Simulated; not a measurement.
# CH8AlFSi2: molecular dynamics

System: CH8AlFSi2.
Method: RKS PBE, rpa/def2-SVP.

The geometry comes from this level: PBE0-D4/def2-TZVP.

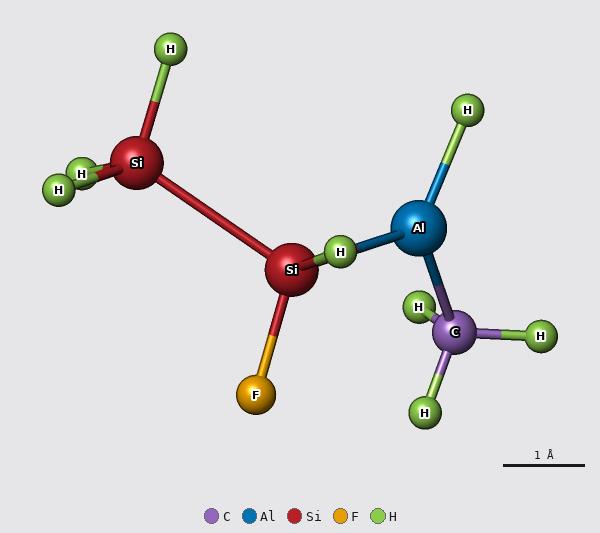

Fig. 1: The structure as given in the input (ball-and-stick view, seen at a tilt). Sticks mark near contacts. Bond lengths as drawn: Al–C 1.95 Å, Al–H 1.59 Å, Al–Si 2.47 Å, C–H 1.09 to 1.10 Å, F–Si 1.62 Å, H–Si 1.49 to 1.50 Å and Si–Si 2.35 Å.

## The input
```yaml
crystal:
  periodic: [false, false, false]
  atoms:
    - {symbol: C, position_ang: [-2.384142, 1.361031, 0.672077]}
    - {symbol: Al, position_ang: [-0.749533, 0.423835, 1.173518]}
    - {symbol: Si, position_ang: [1.233174, 0.375988, -0.294284]}
    - {symbol: F, position_ang: [1.022830, 1.340325, -1.581673]}
    - {symbol: Si, position_ang: [1.746611, -1.787495, -1.053592]}
    - {symbol: H, position_ang: [-3.172770, 0.632596, 0.448903]}
    - {symbol: H, position_ang: [-2.261953, 1.997963, -0.206186]}
    - {symbol: H, position_ang: [-2.755834, 1.975934, 1.497788]}
    - {symbol: H, position_ang: [-0.664253, -0.397344, 2.535715]}
    - {symbol: H, position_ang: [2.456414, 0.870234, 0.411220]}
    - {symbol: H, position_ang: [0.582200, -2.390524, -1.759576]}
    - {symbol: H, position_ang: [2.048427, -2.626937, 0.140086]}
    - {symbol: H, position_ang: [2.919129, -1.810508, -1.969396]}
basis:
  gaussian: {orbitals: def2-SVP}
hamiltonian: {xc: {name: PBE}}
correlation: {method: rpa}
md: {timestep: 0.5 fs, n_steps: 30, ensemble: nvt_langevin, temperature: 1500, initial_velocities: maxwell_boltzmann, friction: 0.01, seed: 587}
```

Hardware: 4 threads of Arm Neoverse V2, 23 GiB of memory available, shared host.

Launched with:
```bash
dft run in.yaml --threads 4 --pin off --events-out ev --progress --plain --max-ram 10444MiB
```

## What the program printed
```
Error: forces are implemented only for Hartree–Fock and Kohn–Sham states of molecules, for MP2, coupled cluster and FCI on these and for active spaces without a correction or with SC-NEVPT2: ask for no forces
```

## What the run reported

```tsv
quantity	value
outcome	refused by the program
```

## Diagnosis

The program refused the input: “forces are implemented only for Hartree–Fock and Kohn–Sham states of molecules, for MP2, coupled cluster and FCI on these and for active spaces without a correction or with SC-NEVPT2: ask for no forces”

Timing: the run behind this (13 atoms in its input) lasted 0.05 s of wall time on 4 threads of Arm Neoverse V2. The machine was shared with other jobs. The program was a development build.
